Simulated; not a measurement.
## Run report: Zn32MgS32, single-point calculation

The run: single-point calculation of Zn32MgS32 (defect cell, 65 atoms in the cell). Method and program: DFT, r2SCAN, PAW, plane waves.

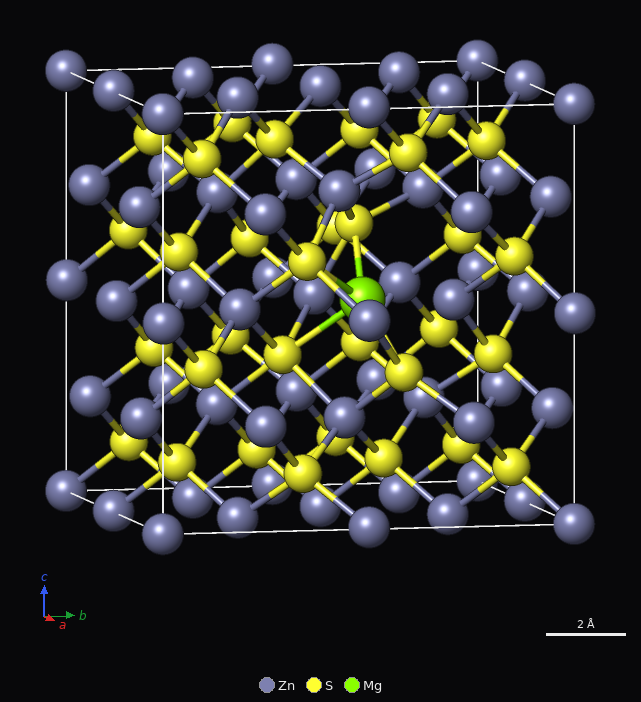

*The structure as given in the input (ball-and-stick view of the cell of the calculation, seen slightly off an axis). An atom can appear more than once, as a periodic image.*

**Key numbers**

- outcome: converged
- electrons treated: 586
- free energy: −137392.6765 eV
- Fermi energy: 9.016 eV
- largest force (length of the vector): 0.173 eV/Å
- hardware: 1 × NVIDIA H100 80GB HBM3, 4 threads of AMD EPYC, 45 GiB of memory available, shared host
- wall time: 8.6 s (CPU time 18 s)
- peak memory: 3.1 GiB

**Notes**

The k-point mesh is coarse for a cell of this size, so the results may not be converged.

**Input file**
```yaml
crystal:
  lattice:
    - [10.712536, 0.000000, 0.000000]
    - [0.000000, 10.712536, 0.000000]
    - [0.000000, 0.000000, 10.712536]
  atoms:
    - { symbol: Zn, position: [0.999016, 0.999708, 0.000143] }
    - { symbol: Zn, position: [0.997536, 0.002142, 0.501638] }
    - { symbol: Zn, position: [0.999206, 0.501232, 0.004214] }
    - { symbol: Zn, position: [0.012600, 0.499507, 0.497595] }
    - { symbol: Zn, position: [0.496518, 0.998297, 0.003722] }
    - { symbol: Zn, position: [0.495669, 0.005787, 0.503089] }
    - { symbol: Zn, position: [0.495303, 0.501497, 0.002427] }
    - { symbol: Zn, position: [0.473767, 0.490767, 0.505662] }
    - { symbol: Zn, position: [0.247498, 0.249540, 0.003282] }
    - { symbol: Zn, position: [0.240841, 0.240989, 0.500993] }
    - { symbol: Zn, position: [0.244980, 0.751633, 0.003335] }
    - { symbol: Zn, position: [0.247813, 0.752508, 0.503816] }
    - { symbol: Zn, position: [0.748796, 0.240688, 0.007723] }
    - { symbol: Zn, position: [0.747297, 0.246304, 0.503640] }
    - { symbol: Zn, position: [0.746846, 0.752108, 0.003543] }
    - { symbol: Zn, position: [0.723045, 0.771896, 0.511564] }
    - { symbol: Zn, position: [0.249443, 0.999468, 0.251215] }
    - { symbol: Zn, position: [0.247081, 0.997827, 0.753712] }
    - { symbol: Zn, position: [0.247514, 0.501602, 0.251936] }
    - { symbol: Zn, position: [0.247958, 0.500705, 0.755645] }
    - { symbol: Zn, position: [0.751162, 0.005096, 0.250354] }
    - { symbol: Zn, position: [0.747939, 0.002308, 0.753039] }
    - { symbol: Zn, position: [0.753366, 0.499544, 0.240618] }
    - { symbol: Zn, position: [0.747160, 0.487712, 0.779949] }
    - { symbol: Zn, position: [0.999628, 0.250303, 0.250248] }
    - { symbol: Zn, position: [0.999624, 0.249071, 0.755473] }
    - { symbol: Zn, position: [0.003420, 0.755217, 0.247756] }
    - { symbol: Zn, position: [0.992933, 0.752296, 0.748136] }
    - { symbol: Zn, position: [0.495186, 0.249508, 0.251014] }
    - { symbol: Zn, position: [0.493730, 0.250960, 0.755542] }
    - { symbol: Zn, position: [0.500770, 0.752148, 0.255934] }
    - { symbol: Zn, position: [0.496501, 0.750482, 0.754864] }
    - { symbol: S, position: [0.122941, 0.123255, 0.126587] }
    - { symbol: S, position: [0.119886, 0.122651, 0.630224] }
    - { symbol: S, position: [0.124223, 0.625430, 0.126415] }
    - { symbol: S, position: [0.123801, 0.626326, 0.628819] }
    - { symbol: S, position: [0.620115, 0.123619, 0.129379] }
    - { symbol: S, position: [0.620660, 0.128072, 0.629881] }
    - { symbol: S, position: [0.621882, 0.625698, 0.127197] }
    - { symbol: S, position: [0.371653, 0.375604, 0.128207] }
    - { symbol: S, position: [0.357262, 0.362081, 0.629773] }
    - { symbol: S, position: [0.372121, 0.872835, 0.127822] }
    - { symbol: S, position: [0.374877, 0.875799, 0.627594] }
    - { symbol: S, position: [0.874612, 0.369766, 0.122528] }
    - { symbol: S, position: [0.871303, 0.380852, 0.626843] }
    - { symbol: S, position: [0.873202, 0.876971, 0.126506] }
    - { symbol: S, position: [0.874051, 0.884097, 0.627579] }
    - { symbol: S, position: [0.370789, 0.126358, 0.376314] }
    - { symbol: S, position: [0.370565, 0.122345, 0.879211] }
    - { symbol: S, position: [0.371157, 0.626495, 0.377626] }
    - { symbol: S, position: [0.366854, 0.626554, 0.882785] }
    - { symbol: S, position: [0.874187, 0.128474, 0.376752] }
    - { symbol: S, position: [0.873069, 0.125138, 0.877395] }
    - { symbol: S, position: [0.893010, 0.611302, 0.359344] }
    - { symbol: S, position: [0.873263, 0.626226, 0.879913] }
    - { symbol: S, position: [0.127211, 0.369914, 0.374298] }
    - { symbol: S, position: [0.121600, 0.375158, 0.878807] }
    - { symbol: S, position: [0.123614, 0.877242, 0.377879] }
    - { symbol: S, position: [0.120359, 0.872909, 0.875824] }
    - { symbol: S, position: [0.622980, 0.379595, 0.379423] }
    - { symbol: S, position: [0.618657, 0.361258, 0.892424] }
    - { symbol: S, position: [0.616215, 0.893060, 0.368371] }
    - { symbol: S, position: [0.622616, 0.875675, 0.876780] }
    - { symbol: S, position: [0.571819, 0.565380, 0.682600] }
    - { symbol: Mg, position: [0.732478, 0.547901, 0.518028] }
  symmetry: { detect: false }
kpoints:
  mp_grid: { grid: [1, 1, 1], shift: [0.25, 0.25, 0.25] }
hamiltonian:
  xc: r2scan
scf:
  occupations: { method: fermi_dirac, width: 0.01 }
output:
  forces: true
  eigenvalues: true
  populations: true
  eigenstates: { kpoints: [[0.25, 0.25, 0.25]], e_range: [-6.0, 6.0], localisation: true }
  write_density: true
  write_potential: true
  elf: true
  volumetric_format: npy
```

Launch command:
```bash
dft run in.yaml --threads 4 --pin off --max-ram 42750MiB --runs-dir r --events-out ev --progress --plain --backend cuda --devices 0, --max-vram 37GiB
```

**What the program printed**
```
Pseudopotentials: kind: paw
Functional definition: r2SCAN
  parameter k0 = 0.174
  parameter k1 = 0.065
  parameter a1 = 4.9479
  exchange = r2scan_x(k0 = k0, k1 = k1, a1 = a1)
  correlation = r2scan_c
Crystal: 65 atoms, lattice volume = 1229.354 Å³
Basis set: ecut = 500 eV, 31343 PW (Γ), exchange–correlation on 320×320×320 points (64 copies of the dense FFT grid, shifted against one another)
Bands: 358, of which v1, the nominal top of the filled ones, is band 293 counted from 1 (292 counted from 0)
Symmetry: 1 space group operations
k-points: 1
Non-local potential: Zn, projectors of the file, l = 0: 2, l = 1: 2, l = 2: 3, l = 3: 1
Non-local potential: S, projectors of the file, l = 0: 2, l = 1: 2, l = 2: 2
Non-local potential: Mg, projectors of the file, l = 0: 3, l = 1: 2, l = 2: 1
PAW form: soft (Blöchl's): semilocal exchange-correlation on the pseudo side does not see the compensation charge
PAW frozen core: Zn, regenerated for the run's functional (the file was generated under x = pbe(κ = 0.804, μ = 0.2195149727645171), c = pbe(β = 0.06672455060314922))
PAW frozen core: S, regenerated for the run's functional (the file was generated under x = pbe(κ = 0.804, μ = 0.2195149727645171), c = pbe(β = 0.06672455060314922))
PAW frozen core: Mg, regenerated for the run's functional (the file was generated under x = pbe(κ = 0.804, μ = 0.2195149727645171), c = pbe(β = 0.06672455060314922))
PAW one-centre angular grid: Zn, 590 points (default); XC on 261 of its mesh's 2673 points in the sphere
PAW one-centre angular grid: S, 302 points (default); XC on 160 Gauss nodes
PAW one-centre angular grid: Mg, 302 points (default); XC on 224 Gauss nodes
Initial density: superposition of atomic densities (neutral atoms: chi_scale 0, normalization atom), corrected by the library's trained network
Initial wavefunctions: pseudopotential atomic-orbital guess
Functional: x = r2scan, c = r2scan; τ floored in thin density (d = 2e-4 eV/Å³)
SCF iter   1: F=—  HF=-137392.949250 eV  |F-HF|=—  |Δ(HF+E_count)|=         —  Δρ=1.59e-2  dr2=2.58e0  dr2_τ=2.44e-1  ethr=1.77e-3  ⟨swp⟩=7.0  Hψ=1636  notcnv=0  defer=30
preconditioner: auto → Resta (q_TF=auto, 2.411 Å⁻¹)  ε∞=5.9  [insulator: Δε(μ)=1.711 eV  Ē_g=11.525 eV  σ=0.010 eV  W_gap=1.00  n_scr=256 (ndim 8)  ℏωp=25.5 eV  f_vac=0.020  D(μ)=0.00/eV (n_scr^D=0)  ε∞_Penn≈5.9]
SCF iter   2: F=—  HF=-137392.820948 eV  |F-HF|=—  |Δ(HF+E_count)|=   1.28e-1  Δρ=3.68e-3  dr2=4.01e-1  dr2_τ=1.02e-2  ethr=4.39e-4  ⟨swp⟩=3.0  Hψ=677  notcnv=0  defer=60
SCF iter   3: F=—  HF=-137392.716687 eV  |F-HF|=—  |Δ(HF+E_count)|=   1.04e-1  Δρ=3.86e-3  dr2=2.17e-1  dr2_τ=9.17e-4  ethr=6.84e-5  ⟨swp⟩=2.0  Hψ=674  notcnv=0  defer=60
SCF iter   4: F=—  HF=-137392.674624 eV  |F-HF|=—  |Δ(HF+E_count)|=   4.21e-2  Δρ=7.84e-4  dr2=1.07e-2  dr2_τ=2.42e-4  ethr=3.70e-5  ⟨swp⟩=3.0  Hψ=600  notcnv=0  defer=60
SCF iter   5: F=—  HF=-137392.675980 eV  |F-HF|=—  |Δ(HF+E_count)|=   1.36e-3  Δρ=3.35e-4  dr2=2.38e-3  dr2_τ=5.11e-5  ethr=1.82e-6  ⟨swp⟩=2.0  Hψ=677  notcnv=0  defer=60
SCF iter   6: F=—  HF=-137392.676858 eV  |F-HF|=—  |Δ(HF+E_count)|=   8.78e-4  Δρ=3.40e-4  dr2=9.95e-4  dr2_τ=9.02e-6  ethr=4.06e-7  ⟨swp⟩=2.0  Hψ=565  notcnv=0  defer=60
SCF iter   7: F=—  HF=-137392.675874 eV  |F-HF|=—  |Δ(HF+E_count)|=   9.85e-4  Δρ=7.16e-5  dr2=5.75e-5  dr2_τ=1.48e-6  ethr=1.70e-7  ⟨swp⟩=2.0  Hψ=560  notcnv=0  defer=60
SCF iter   8: F=—  HF=-137392.676546 eV  |F-HF|=—  |Δ(HF+E_count)|=   6.72e-4  Δρ=2.55e-5  dr2=9.41e-6  dr2_τ=1.78e-7  ethr=9.81e-9  ⟨swp⟩=2.0  Hψ=558  notcnv=0  defer=60
SCF iter   9: F=—  HF=-137392.676549 eV  |F-HF|=—  |Δ(HF+E_count)|=   3.87e-6  Δρ=2.41e-5  dr2=4.16e-6  dr2_τ=3.85e-8  ethr=1.61e-9  ⟨swp⟩=2.0  Hψ=569  notcnv=0  defer=60
SCF iter  10: F=—  HF=-137392.676547 eV  |F-HF|=—  |Δ(HF+E_count)|=   2.84e-6  Δρ=4.98e-6  dr2=2.85e-7  dr2_τ=4.37e-9  ethr=7.09e-10  ⟨swp⟩=2.0  Hψ=555  notcnv=0  defer=60
SCF iter  11: F=-137392.676547 eV  HF=-137392.676547 eV  |F-HF|=2.96e-8  |Δ(HF+E_count)|=   2.49e-7  Δρ=1.78e-6  dr2=5.08e-8  dr2_τ=1.67e-9  ethr=1.71e-11  ⟨swp⟩=22.0  Hψ=3984  notcnv=0
SCF 1 converged in 11 iterations: F = -137392.676547 eV  dr2 = 5.08e-8
  greatest PAW one-centre occupation: 1.000 electrons in one spin orbital (limit 2), on the Mg atom at site 64 (counted from 0), in its partial waves of l = 0
```

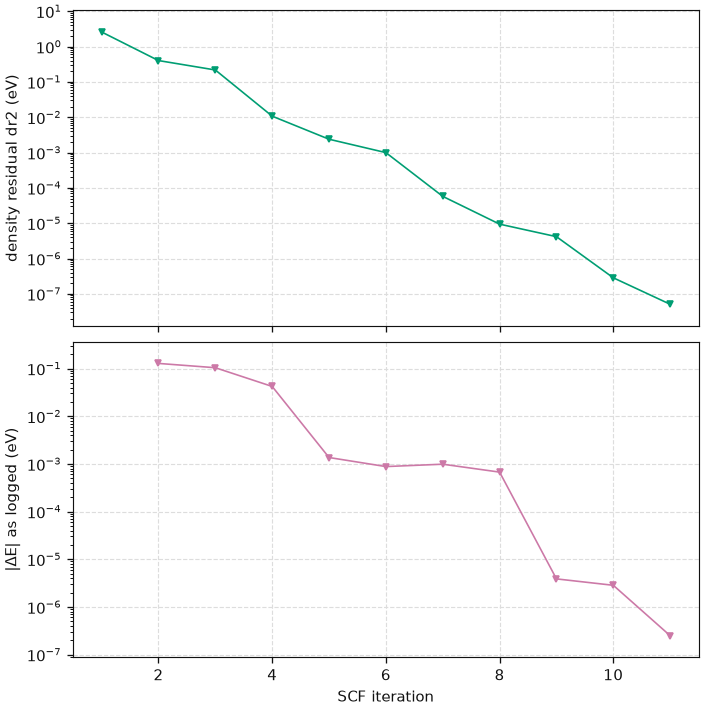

*Convergence of the self-consistent field: density residual dr2 and size of the energy change against the SCF iteration.*

The residual falls at every step.

```
NSCF: frozen V_eff on 1 k-points
SCF converged after 11 iterations
Free energy (F): -137392.676547 eV
Harris-Foulkes:  -137392.676547 eV  (|F-HF|=2.96e-8)
Internal energy: -137392.676547 eV  (E = F + TS)
E sigma→0 (E₀):  -137392.676547 eV
Fermi energy:    9.016121 eV
--- Per-component energies (eV) ---
  E_band       = -197.128956
  E_kinetic    = 7710.470792
  E_local      = -66303.652047  (includes V_loc(G=0)·N_el)
  E_nonlocal   = 20774.548188
  E_hartree    = 27757.239904
  E_xc         = -6950.896961
  E_vxc        = -4808.617445  (∫ρ·V_xc dr)
  E_paw        = -78995.094223  (= ΣΔE_a)
  E_vpaw       = -13322.880122  (= ΣTr[D̂ρ^β])
  E_aug_tail   = -0.001616  (compensation charges beyond the density's cutoff)
  E_vtau       = 238.552925  (kinetic-family band-sum trace: ∫τ·v_τ [+ j·A + Jᵃ·Aᵃ] dr)
  E_ewald      = -41375.908040
  E_core_change = -9.382544  (= ΣΔE_core)
  E_smearing   = -0.000000  (= −TS)
  E_closure    = 0.000000  (closes the sum)
  Σ components = -137392.676547   (vs F -137392.676547, Δ=0.00e0)
--- Forces (eV/Å), atoms counted from 1 ---
  atom   1  Zn     0.00827638    -0.00468470    -0.00016718
  atom   2  Zn    -0.01471393    -0.02409851     0.02378982
  atom   3  Zn     0.00520369     0.00851675     0.00103772
  atom   4  Zn     0.03025153     0.01090437    -0.01995848
  atom   5  Zn    -0.00780868    -0.00949105     0.00164281
  atom   6  Zn    -0.00308349    -0.01143278    -0.00924303
  atom   7  Zn    -0.00918875     0.00688095    -0.01103803
  atom   8  Zn    -0.02769449     0.02252009     0.03253273
  atom   9  Zn     0.00516953    -0.00333125    -0.00129113
  atom  10  Zn     0.00407140     0.00011375     0.00788094
  atom  11  Zn     0.00735861    -0.00164309     0.00061286
  atom  12  Zn     0.00384476     0.00491106     0.00085249
  atom  13  Zn    -0.01041668    -0.00258826    -0.00140115
  atom  14  Zn    -0.00693920    -0.05131588    -0.00705773
  atom  15  Zn    -0.00539901     0.00076619    -0.00378981
  atom  16  Zn    -0.03605198    -0.13546897     0.00930661
  atom  17  Zn     0.00533780    -0.00846304    -0.00694658
  atom  18  Zn     0.00304009    -0.00632939     0.00169555
  atom  19  Zn     0.00062396     0.01048103    -0.00877171
  atom  20  Zn     0.00772562     0.00699006    -0.00262975
  atom  21  Zn    -0.01181069    -0.02007918     0.01057052
  atom  22  Zn     0.00550197    -0.01892735    -0.01880909
  atom  23  Zn     0.00462292     0.00437716    -0.03519495
  atom  24  Zn    -0.04269436     0.01961948     0.02603135
  atom  25  Zn     0.00100949    -0.00193413    -0.00634551
  atom  26  Zn     0.01332942    -0.00434246     0.00711059
  atom  27  Zn    -0.00523571     0.00790142     0.02069609
  atom  28  Zn    -0.02748723     0.00936261    -0.02294143
  atom  29  Zn    -0.00296659    -0.00578013    -0.00422337
  atom  30  Zn    -0.00486567     0.00614186    -0.00202122
  atom  31  Zn     0.02276222     0.00707168     0.02344739
  atom  32  Zn     0.01981052    -0.03130203    -0.01742652
  atom  33  S     -0.00417767    -0.00072935    -0.00287534
  atom  34  S     -0.01253964     0.00589559    -0.00107319
  atom  35  S      0.01528423    -0.01169640    -0.01830857
  atom  36  S     -0.00414543    -0.01170072    -0.00384005
  atom  37  S     -0.00090361     0.01976918    -0.00700219
  atom  38  S      0.01699081     0.02086673    -0.00788457
  atom  39  S      0.00911262     0.00380116     0.01473918
  atom  40  S     -0.00516169    -0.00571812     0.01282590
  atom  41  S     -0.05445033    -0.05480690    -0.01394877
  atom  42  S     -0.01071725     0.01749392    -0.01389954
  atom  43  S     -0.00099896    -0.00017314    -0.01286352
  atom  44  S     -0.00147071    -0.00414085     0.00799918
  atom  45  S     -0.02812345     0.04826978    -0.02716657
  atom  46  S     -0.00605216     0.00782297     0.01217998
  atom  47  S      0.04461001     0.06276105    -0.00062597
  atom  48  S      0.00685015     0.00657426     0.00180048
  atom  49  S     -0.00622155    -0.00181401     0.00482851
  atom  50  S      0.01375113    -0.01306611     0.01498522
  atom  51  S     -0.06723983     0.01377425     0.08141343
  atom  52  S     -0.00764363     0.02282810     0.00835702
  atom  53  S      0.00336509     0.01108369    -0.00224515
  atom  54  S      0.03554653    -0.07385157    -0.01899447
  atom  55  S     -0.01093577    -0.00752272    -0.01634250
  atom  56  S     -0.00209354    -0.00335586     0.01356659
  atom  57  S     -0.01618402     0.00011901    -0.00383425
  atom  58  S     -0.00183918    -0.00491624    -0.00451177
  atom  59  S      0.00825999     0.01797298     0.00445636
  atom  60  S      0.03601364     0.06880553     0.04288790
  atom  61  S      0.02556620    -0.05416181     0.06031731
  atom  62  S      0.00904244     0.05658604    -0.03138720
  atom  63  S      0.00669134    -0.01358811    -0.00184065
  atom  64  S      0.12576678    -0.01150152    -0.11866215
  atom  65  Mg    -0.04757333     0.10297892     0.03898523
  max |Σ_I F_I| component: 3.74e-5 eV/Å
--- Band table (eV) ---
  k-point 0: bands = ["-71.1326", "-36.2835", "-36.2351", "-36.1917", "-7.8269", "-7.5558", "-7.5244", "-7.4693", "-7.3006", "-7.2671", ... 148 levels left out ..., "-0.0053", "-0.0022", "0.0018", "0.0032", "0.0085", "0.0122", "0.0163", "0.0169", "0.0201", "0.0234", "0.0300", "0.0323", "0.0362", "0.0421", "0.0471", "0.0527", "0.0643", "0.0758", "0.0866", "0.0930", "0.1096", "0.1243", "0.1350", "0.1441", "0.1608", "0.1864", "0.2025", "0.2464", "0.2545",
      "0.2786", "0.2841", "0.2866", "0.2920", "0.6732", "0.7263", "0.7591", "0.9175", "0.9638", "0.9856", "1.0305", "1.0668", "1.0914", "1.1211", "1.1525", "1.1691", "1.1781", "1.2367", "1.2629", "1.2890", "1.3268", "1.3914", "1.4406", "1.4471", "1.5438", "1.5648", "1.5868", "1.6106", "1.6831", "1.7199", "2.0681", "2.3171", "2.3458", "2.4152", "2.4456", "2.4801", "2.5480", "2.7631", "2.8037", "2.8615",
      "2.8888", "2.9385", "2.9667", "3.0416", "3.0775", "3.0881", "3.2341", "3.2910", "3.3201", "3.4191", "3.4893", "3.5206", "3.5452", "3.5837", "3.5975", "3.6368", "3.6442", "3.6708", "3.6853", "3.7040", "3.7260", "3.7481", "3.8010", "3.8239", "3.8491", "3.9236", "3.9833", "4.0755", "4.1386", "4.1704", "4.2224", "4.2690", "4.3180", "4.3554", "4.3956", "4.4280", "4.4513", "4.4650", "4.5234", "4.5415",
      "4.5471", "4.5749", "4.5995", "4.6408", "4.6586", "4.6797", "4.7552", "4.7971", "4.8271", "4.8751", "4.9368", "5.0390", "5.0936", "5.1215", "5.1564", "5.2094", "5.2554", "5.3010", "5.3187", "5.4026", "5.4952", "5.5380", "5.6561", "5.8872", "5.9531", "8.4827", "9.5496", "9.8013", "9.9286", "9.9979", "10.1163", "10.2991", "10.4260", "10.4963", "10.5136", "10.5444", "10.5755", "10.6176", "10.6594", "10.7023",
      "10.7491", "10.7871", "10.8026", "10.8494", "10.8893", "10.9259", "10.9793", "11.0138", "11.0803", "11.1349", "11.1587", "11.1767", "11.2240", "11.3140", "11.3251", "11.3841", "11.4081", "11.4233", "11.4720", "11.4931", "11.5713", "11.6284", "11.6797", "11.8312", "11.9263", "12.0547", "12.1122", "12.1783", "12.2267", "12.2874", "12.3379", "12.3596", "12.3785", "12.4263", "12.4753", "12.4844", "12.6038", "12.6261", "12.6868", "12.7242",
      "12.7689", "12.7974", "12.9041", "12.9461", "13.0554", "13.0816", "13.1076", "13.1806", "13.2321", "13.2504", "13.3178"]
--- Löwdin populations: 65 sites ---
  site symbol       q [e]
     0     Zn     10.6881
     1     Zn     10.6832
     2     Zn     10.6864
     3     Zn     10.6946
     4     Zn     10.6871
     5     Zn     10.6846
     6     Zn     10.6869
     7     Zn     10.6958
     8     Zn     10.6887
     9     Zn     10.6821
    10     Zn     10.6917
    11     Zn     10.6881
    12     Zn     10.6869
    13     Zn     10.6962
    14     Zn     10.6879
    15     Zn     11.3299
    16     Zn     10.6871
    17     Zn     10.6894
    18     Zn     10.6865
    19     Zn     10.6880
    20     Zn     10.6813
    21     Zn     10.6861
    22     Zn     10.6948
    23     Zn     10.6982
    24     Zn     10.6838
    25     Zn     10.6875
    26     Zn     10.6773
    27     Zn     10.6848
    28     Zn     10.6853
    29     Zn     10.6854
    30     Zn     10.6839
    31     Zn     10.6866
    32      S      7.1224
    33      S      7.1174
    34      S      7.1146
    35      S      7.1132
    36      S      7.1162
    37      S      7.1166
    38      S      7.1112
    39      S      7.1192
    40      S      7.1073
    41      S      7.1224
    42      S      7.1080
    43      S      7.1174
    44      S      7.1576
    45      S      7.1139
    46      S      7.1567
    47      S      7.1164
    48      S      7.1226
    49      S      7.1011
    50      S      7.1082
    51      S      7.1154
    52      S      7.1179
    53      S      7.2018
    54      S      7.1061
    55      S      7.1141
    56      S      7.1192
    57      S      7.1146
    58      S      7.1202
    59      S      7.1550
    60      S      7.1007
    61      S      7.1566
    62      S      7.1113
    63      S      7.1715
    64     Mg      8.8463
  spilling = 0.011165 (of n_electrons = 586.000000)
```

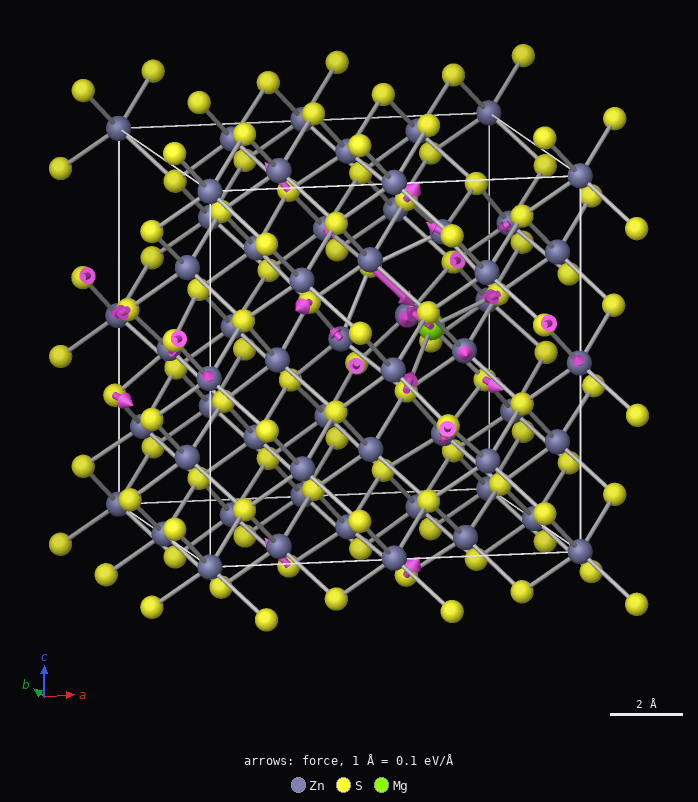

*Forces on the atoms as pink arrows (ball-and-stick view of the cell of the calculation, seen slightly off an axis; bonded neighbours outside the cell are drawn too); the smallest are left out.*

The largest act on S64 (0.17 eV/Å); Zn16 (0.14 eV/Å); Mg65 (0.12 eV/Å); S51 (0.11 eV/Å), among others. Atoms are counted from 1 in the order of the input and aren't labelled in the picture. 
